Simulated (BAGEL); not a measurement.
**B2NH3F (SMILES B[N]BF): UHF/6-31G(d) (density fitting with qzvpp-jkfit, spherical functions)**

Aim: the vertical doublet–quartet gap of B2NH3F at UHF/6-31G* (density fitting with qzvpp-jkfit, spherical functions), from 2 runs. 

The calculation is run with BAGEL 1.2.2.

2 further runs of the same task are left out: 2 set aside as unsound or not needed.

## Step 1: The molecule

B2NH3F has 7 atoms, charge 0, and is taken as a doublet. SMILES: `B[N]BF`. Geometry: relaxed at GFN2-xTB. This is one conformer, not always the lowest.

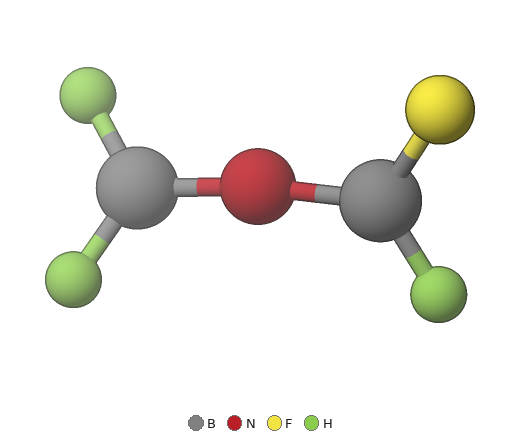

Viewed from a chosen angle; boron grey, nitrogen red, fluorine yellow, hydrogen green.

## Step 2: The energy at UHF/6-31G(d) (density fitting with qzvpp-jkfit, spherical functions)

Input file input.json:

```json
{ "bagel" : [

{
  "title" : "molecule",
  "basis" : "6-31gs.json",
  "df_basis" : "qzvpp-jkfit",
  "angstrom" : true,
  "geometry" : [
    { "atom" : "B", "xyz" : [   -0.833390,    1.052730,   -0.144290 ] },
    { "atom" : "N", "xyz" : [   -0.035920,    0.019970,    0.073430 ] },
    { "atom" : "B", "xyz" : [    0.844810,   -1.022290,    0.140430 ] },
    { "atom" : "F", "xyz" : [    0.537740,   -2.158210,    0.763150 ] },
    { "atom" : "H", "xyz" : [   -0.844980,    1.647720,   -1.161250 ] },
    { "atom" : "H", "xyz" : [   -1.582900,    1.424760,    0.686210 ] },
    { "atom" : "H", "xyz" : [    1.914640,   -0.964670,   -0.357690 ] }
  ]
},
{ "title" : "uhf", "nopen" : 1 },
{ "title" : "print", "file" : "orbitals.molden", "orbitals" : true }

]}
```

The basis set 6-31G* is read from a file made from the Basis Set Exchange's data (not shown).

The run is started by

```sh
BAGEL_NUM_THREADS=1 BAGEL input.json > input.out
```

Output:

```text
* using 1 threads per process

  ===============================================================
  ===============================================================

  *** Geometry ***

  { "atom" : "B", "xyz" : [     -1.574879,      1.989371,     -0.272669 ] },
  { "atom" : "N", "xyz" : [     -0.067879,      0.037738,      0.138763 ] },
  { "atom" : "B", "xyz" : [      1.596460,     -1.931848,      0.265374 ] },
  { "atom" : "F", "xyz" : [      1.016181,     -4.078426,      1.442144 ] },
  { "atom" : "H", "xyz" : [     -1.596781,      3.113740,     -2.194444 ] },
  { "atom" : "H", "xyz" : [     -2.991247,      2.692406,      1.296749 ] },
  { "atom" : "H", "xyz" : [      3.618145,     -1.822962,     -0.675936 ] },

  Number of auxiliary basis functions:      358

  Since a DF basis is specified, we compute 2- and 3-index integrals:
    o Being stored without compression. Storage requirement is 0.011 GB

  Number of basis functions:       62
  Number of electrons      :       29

    * METHOD: MOLECULE                             0.09

  *** Open-shell HF ***

  === Nuclear Repulsion ===
    90.1674551030

      * DIIS with orbital gradients will be used.

  === UHF iteration (6-31gs.json) ===
      0       -204.75493835          0.05928861           0.04
      1       -204.93270710          0.04208874           0.04
      2       -205.01067841          0.02511235           0.04
      3       -205.05700023          0.00416812           0.04
      4       -205.06387157          0.00205648           0.04
      5       -205.06539164          0.00094327           0.04
      6       -205.06584402          0.00029170           0.04
      7       -205.06591436          0.00022936           0.04
      8       -205.06597731          0.00016356           0.04
      9       -205.06600796          0.00009071           0.04
     10       -205.06601964          0.00003829           0.04
     11       -205.06602360          0.00001783           0.04
     12       -205.06602438          0.00000885           0.04
     13       -205.06602453          0.00000380           0.04
     14       -205.06602454          0.00000230           0.04
     15       -205.06602454          0.00000167           0.04
     16       -205.06602454          0.00000123           0.04
     17       -205.06602455          0.00000094           0.04
     18       -205.06602455          0.00000078           0.04
     19       -205.06602455          0.00000056           0.04
     20       -205.06602455          0.00000029           0.04
     21       -205.06602455          0.00000016           0.04
     22       -205.06602455          0.00000008           0.04
     23       -205.06602455          0.00000005           0.04
     24       -205.06602455          0.00000002           0.04
     25       -205.06602455          0.00000002           0.04
     26       -205.06602455          0.00000001           0.04
     27       -205.06602455          0.00000001           0.04
    * SCF iteration converged.

    * S^2 (UHF) is 0.7653

    * Permanent dipole moment:
           (   -0.090252,    -0.338090,     0.175058) a.u.

    * METHOD: UHF                                  1.21

    * METHOD: PRINT                                0.01

  ===============================================================
```

Wall time 1.5 s (1 thread of Arm Neoverse V2, shared host); peak memory 0.081 GiB.

## Step 3: The quartet

Input file input.json:

```json
{ "bagel": [

{
  "title": "molecule",
  "basis": "6-31gs.json",
  "df_basis": "qzvpp-jkfit",
  "angstrom": true,
  "geometry": [
    { "atom": "B", "xyz": [   -0.833390,    1.052730,   -0.144290 ] },
    { "atom": "N", "xyz": [   -0.035920,    0.019970,    0.073430 ] },
    { "atom": "B", "xyz": [    0.844810,   -1.022290,    0.140430 ] },
    { "atom": "F", "xyz": [    0.537740,   -2.158210,    0.763150 ] },
    { "atom": "H", "xyz": [   -0.844980,    1.647720,   -1.161250 ] },
    { "atom": "H", "xyz": [   -1.582900,    1.424760,    0.686210 ] },
    { "atom": "H", "xyz": [    1.914640,   -0.964670,   -0.357690 ] }
  ]
},
{
  "title": "uhf",
  "nopen": 3
},
{
  "title": "print",
  "file": "orbitals.molden",
  "orbitals": true
}

]}
```

The basis set 6-31G* is read from a file made from the Basis Set Exchange's data (not shown).

The run is started by

```sh
BAGEL_NUM_THREADS=1 BAGEL input.json > input.out
```

Output:

```text
* using 1 threads per process

  ===============================================================
  ===============================================================

  *** Geometry ***

  { "atom" : "B", "xyz" : [     -1.574879,      1.989371,     -0.272669 ] },
  { "atom" : "N", "xyz" : [     -0.067879,      0.037738,      0.138763 ] },
  { "atom" : "B", "xyz" : [      1.596460,     -1.931848,      0.265374 ] },
  { "atom" : "F", "xyz" : [      1.016181,     -4.078426,      1.442144 ] },
  { "atom" : "H", "xyz" : [     -1.596781,      3.113740,     -2.194444 ] },
  { "atom" : "H", "xyz" : [     -2.991247,      2.692406,      1.296749 ] },
  { "atom" : "H", "xyz" : [      3.618145,     -1.822962,     -0.675936 ] },

  Number of auxiliary basis functions:      358

  Since a DF basis is specified, we compute 2- and 3-index integrals:
    o Being stored without compression. Storage requirement is 0.011 GB

  Number of basis functions:       62
  Number of electrons      :       29

    * METHOD: MOLECULE                             0.09

  *** Open-shell HF ***

  === Nuclear Repulsion ===
    90.1674551030

      * DIIS with orbital gradients will be used.

  === UHF iteration (6-31gs.json) ===
      0       -204.51540168          0.05423388           0.04
      1       -204.68500994          0.03939892           0.04
      2       -204.76138092          0.02373770           0.04
      3       -204.81035928          0.00611061           0.04
      4       -204.82906667          0.00416566           0.04
      5       -204.83899978          0.00293635           0.04
      6       -204.84471704          0.00186131           0.04
      7       -204.84715810          0.00129643           0.04
      8       -204.84848019          0.00072206           0.04
      9       -204.84867310          0.00052331           0.04
     10       -204.84888592          0.00027631           0.04
     11       -204.84895105          0.00016304           0.04
     12       -204.84897196          0.00009843           0.04
     13       -204.84898087          0.00004424           0.04
     14       -204.84898243          0.00001673           0.04
     15       -204.84898266          0.00000656           0.04
     16       -204.84898268          0.00000305           0.04
     17       -204.84898269          0.00000132           0.04
     18       -204.84898269          0.00000083           0.04
     19       -204.84898269          0.00000050           0.04
     20       -204.84898269          0.00000027           0.04
     21       -204.84898269          0.00000015           0.04
     22       -204.84898269          0.00000007           0.04
     23       -204.84898269          0.00000004           0.04
     24       -204.84898269          0.00000002           0.04
     25       -204.84898269          0.00000002           0.04
     26       -204.84898269          0.00000001           0.04
    * SCF iteration converged.

    * S^2 (UHF) is 3.7712

    * Permanent dipole moment:
           (   -0.770776,     0.548450,     0.000189) a.u.

    * METHOD: UHF                                  1.14

    * METHOD: PRINT                                0.01

  ===============================================================
```

It took 1.4 s on 1 thread of Arm Neoverse V2, shared host; peak memory 0.081 GiB.

## Step 4: Outcome

At UHF/6-31G* (density fitting with qzvpp-jkfit, spherical functions):

| quantity | value |
| --- | --- |
| doublet: total energy | -205.06602 Eh |
| doublet: dipole moment | 0.99 D |
| doublet: ⟨S²⟩ | 0.765 |
| quartet: total energy | -204.84898 Eh |
| quartet: dipole moment | 2.40 D |
| quartet: ⟨S²⟩ | 3.771 |
| vertical energy of the quartet above the doublet | 5.906 eV |

**Reading.** At this shape the quartet lies 5.91 eV (136 kcal/mol) above the doublet.
